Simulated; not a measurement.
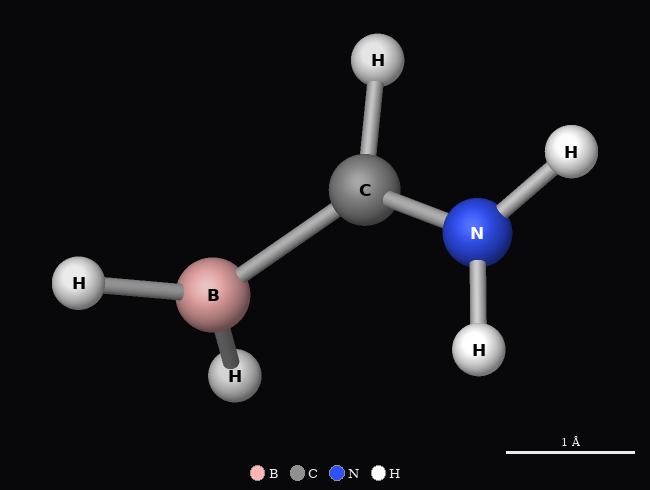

Source: calculation with the program.

Rendered structure (ball-and-stick style). Every bond is drawn as one stick, whatever its order.

The species has charge +1 and is a spin singlet.

Description:

The species is CH₅BN⁺. Its SMILES string is `B[CH+]N`. It has no ring. Among its groups: B–H bond. The point group is Cs. Coordination: 1 B trigonal planar; 1 C trigonal planar; 1 N trigonal planar.

The PBE0-D4/def2-TZVP relaxation behind this (8 atoms in its input) took 15 s of wall time on 2 threads of Arm Neoverse V1. The host was shared with other jobs. The program was a development build.
